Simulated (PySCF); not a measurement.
**C₃H₁₄N₂Si₃ (SMILES C=N[SiH2]N(C)[SiH2]C[SiH3]): density, localisation and related maps**

Input

```
{"job": {"kind": "nmr", "xc": "PBE0", "basis": "pcSseg-1"}, "charge": 0, "multiplicity": 1}
C      3.408973     1.793399     0.201678
N      2.823636     0.701123     0.322249
Si     1.349654     0.255094     1.108330
N      0.560786    -0.787643    -0.021622
C      0.861065    -0.689762    -1.436122
Si    -0.856428    -1.694407     0.394166
C     -2.431971    -0.913212    -0.332702
Si    -2.670485     0.930596     0.042551
H      4.365614     1.833285    -0.315709
H      3.036098     2.750128     0.581731
H      0.493698     1.385413     1.508748
H      1.784822    -0.522261     2.266777
H      1.877772    -0.327459    -1.573779
H      0.772555    -1.672239    -1.901861
H      0.175439    -0.007127    -1.949073
H     -0.909895    -1.721234     1.854538
H     -0.678649    -3.046295    -0.160242
H     -2.430184    -1.050841    -1.414740
H     -3.294585    -1.467169     0.036455
H     -3.953135     1.376689    -0.519819
H     -2.684785     1.164525     1.488448
H     -1.610407     1.728784    -0.581635
```

Launched as:

```sh
OMP_NUM_THREADS=1 python probes_run.py task.json out
```

Geometry: GFN2-xTB.

All numbers below come from PBE0/pcSseg-1, SCF density, gas phase, non-relativistic in PySCF 2.14.0.

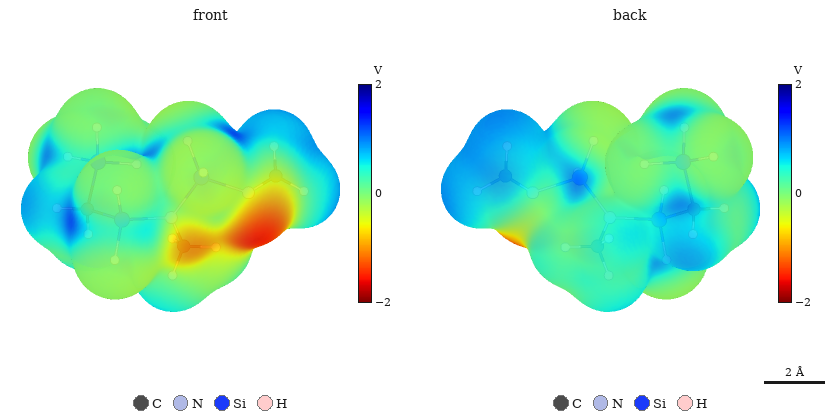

Figure 1. The electrostatic potential painted on the density surface at 0.002 e/bohr³, seen from the front and from behind; red is negative and blue positive.

Q: Describe the electrostatic potential map.

A: The most negative region (about −1.5 V, or −35 kcal/mol for a unit charge) lies over N2, the most positive (about +1.1 V, or +25 kcal/mol for a unit charge) over Si3 and Si6. N2 is a likely acceptor of a hydrogen bond.

Q: What dipole moment does the calculation give?

A: Its dipole moment is 1.43 D.

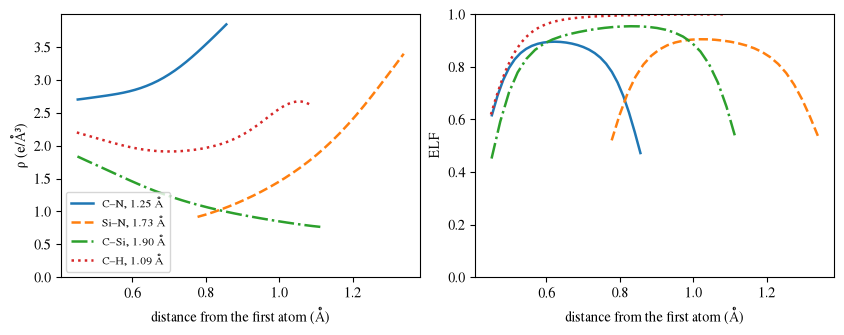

Figure 2. Total electron density and ELF along straight lines between neighbouring atoms. The curves leave out the atomic cores.

Q: Compare the contacts.

A: C–N (1.25 Å): ρ at the midpoint is about 2.9 e/Å³; the ELF peaks at about 0.90 between the atoms; a multiple bond.
Si–N (1.73 Å): ρ is about 1.1 e/Å³ halfway; the ELF peaks at about 0.90 between the atoms; a polar covalent bond.
C–Si (1.90 Å): the density is about 0.9 e/Å³ at the midpoint; the ELF peaks at about 0.95 between the atoms, as expected for localised, covalent bonding.
C–H (1.09 Å): the density is about 2 e/Å³ at the midpoint; the ELF climbs to about 1 towards the hydrogen, as it does in any bond to H: an ordinary covalent bond to hydrogen.

Timing: the PBE0/pcSseg-1 NMR shielding run behind this (22 atoms in its input) took 71 s of wall time on one thread of Arm Neoverse V1, with a peak memory of 1.1 GiB. The host was shared with other jobs, which can slow a run.
